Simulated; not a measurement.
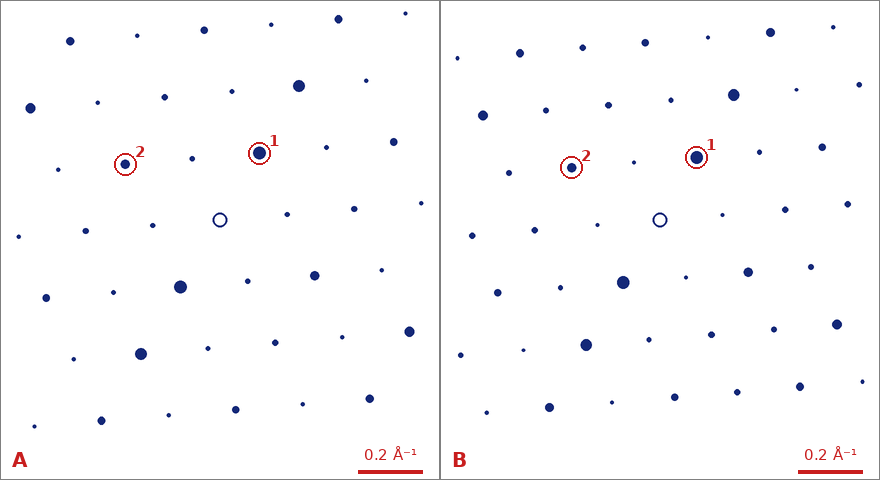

Kinematic electron diffraction patterns (200 kV, B = 0.5 Å², same scale) along [1-10] of the run's own cell, for the start and the end of one relaxation of RuPbF6 with the program, DFT, PAW plane waves, pbe. k mesh 7×7×7. The start is a generated model structure, and the relaxation ends in the nearest stationary point of its symmetry, not necessarily the ground state. Spot 1 is -1 -1 0 and spot 2 is -1 -1 -2 in both.

Start structure:

```yaml
crystal:
  lattice:
    - [0.00000, 4.10831, 4.10831]
    - [4.10831, 0.00000, 4.10831]
    - [4.10831, 4.10831, 0.00000]
  atoms:
    - { symbol: F, position: [0.75000, 0.25000, 0.25000] }
    - { symbol: F, position: [0.25000, 0.75000, 0.25000] }
    - { symbol: F, position: [0.25000, 0.75000, 0.75000] }
    - { symbol: F, position: [0.75000, 0.25000, 0.75000] }
    - { symbol: F, position: [0.25000, 0.25000, 0.75000] }
    - { symbol: F, position: [0.75000, 0.75000, 0.25000] }
    - { symbol: Ru, position: [0.50000, 0.50000, 0.50000] }
    - { symbol: Pb, position: [0.00000, 0.00000, 0.00000] }
```

Which pattern belongs to the start structure, and which to the relaxed one?

A is the start: its cell gives d(1) = 4.108 Å, d(2) = 2.905 Å and an angle of 90.0°. B is the relaxed structure, with d(1) = 4.400 Å (+7.1 %), d(2) = 3.111 Å (+7.1 %) and 90.0°.

What did the relaxation do to the structure and the energy?

The volume changed by +22.9 % to 21.30 Å³ an atom; with the mean shift removed, the atoms moved by up to 0.26 Å relative to the cell; the space group stayed Fm-3m (No. 225); the free energy fell by 410 meV an atom. Relaxed cell: a = 6.223 Å, b = 6.223 Å, c = 6.223 Å, α = 60.00°, β = 60.00°, γ = 60.00°.

The run behind this (8 atoms in its input) took 70 s of wall time on 2 threads (processor not recorded). Command: `dft run input.yaml --threads 2 --pin off --max-ram 3584MiB --backend cpu --events-out ev --progress --plain --runs-dir out`. The program was a development build.
